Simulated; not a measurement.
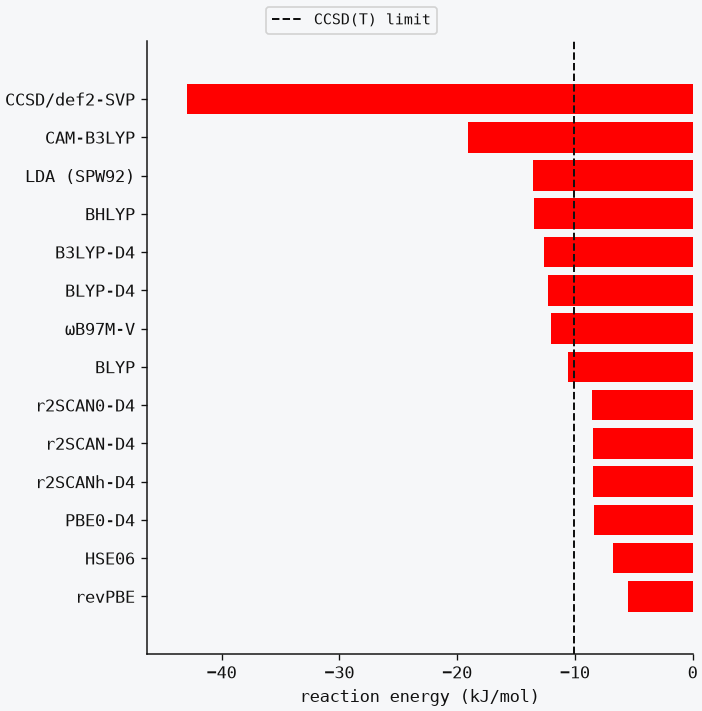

Electronic reaction energy of TiCl₄ ([Cl][Ti]([Cl])([Cl])[Cl]) + CH₄O (CO) → CH₃Cl₃OTi (C[O][Ti]([Cl])([Cl])[Cl]) + HCl (Cl) (SMILES in brackets) at several levels (functionals in def2-TZVPP unless a basis is named), isolated molecules at PBE0-D4 triple-zeta geometries, minima by their frequencies, no zero-point or thermal terms. The line is frozen-core CCSD(T) at the basis limit (MP2 extrapolated from triple and quadruple zeta, plus CCSD(T) less MP2 in a smaller set). No dispersion term is added to CAM-B3LYP, BHLYP, BLYP, HSE06 and revPBE. The distance of CCSD/def2-SVP to the limit includes basis error. The limit lies 7.1 kJ/mol from CCSD(T)/def2-TZVPP, so the line itself is uncertain by a part of that.

Q: What do zero-point energy and temperature add?

A: Zero-point change −11.2 kJ/mol; at 298.15 K and 1 bar the CCSD(T) limit plus thermal terms gives an enthalpy of reaction of −17.9 and a free energy of −22.7 kJ/mol (harmonic PBE0-D4 modes, ideal gas).

Q: What range do the values span, the line included?

A: From −42.9 kJ/mol (CCSD/def2-SVP) to −5.5 kJ/mol (revPBE).

Caveats: no scalar relativity up to krypton; outer-core shells are correlated without core-valence functions, which makes the correlated values less sure.
